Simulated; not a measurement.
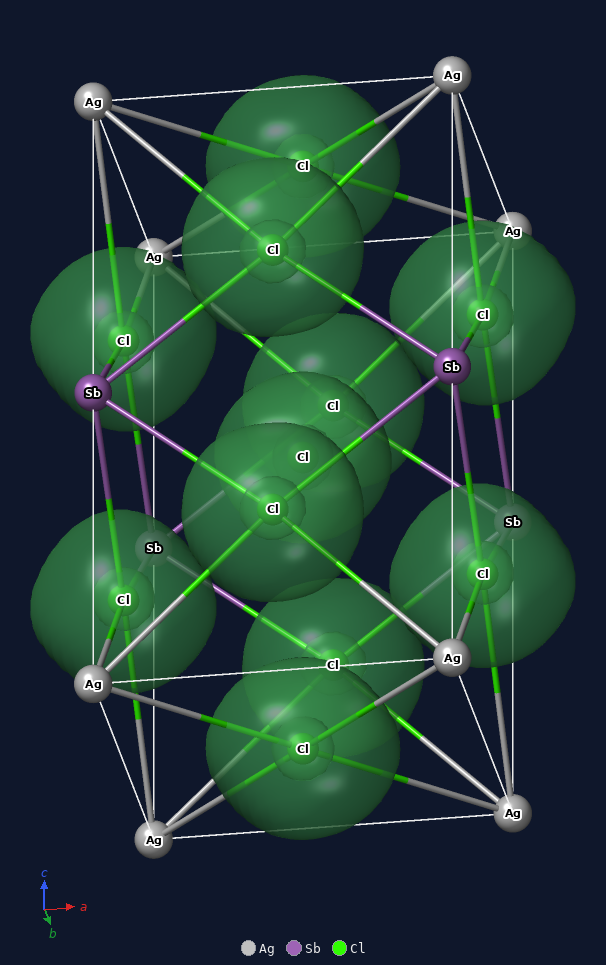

Figure 1: AgSbCl$_{6}$. Isosurface of the electron localisation function at 0.7 (green), seen at an oblique angle. Only the valence region is drawn (cores and ρ < 0.01 e/Å³ removed). Sticks mark near contacts.

Space group P4/mmm; a cell that goes back to a database of computed crystals (as listed there, or changed since), not necessarily the ambient phase; started from the AlSiNi6-123 prototype, which need not be the ambient phase.

All numbers below come from DFT, r2SCAN+rVV10, plane waves, PAW.

> What do the ELF domains correspond to?

The ELF exceeds this value in six regions wrapped around Cl (the valence shell of each), counted in one cell of 8 atoms. Regions shared between cells count once.

Values along some short contacts:
Sb–Cl (2.93 Å): the ELF peaks at about 0.85 in the valence shell of Cl, 0.8 Å from its nucleus, and drops to about 0.30 between the two atoms. Ag–Cl (3.22 Å): the ELF is about 0.05 at the midpoint; no shared electron pair shows on this line.

Run time: the r2SCAN+rVV10 relaxation behind this (8 atoms in its input) took 75 s of wall time on 4 threads of Intel Xeon Platinum 8488C (Sapphire Rapids), with a peak memory of 1.3 GiB. The host was shared, so the time is rough. The program was a development build.
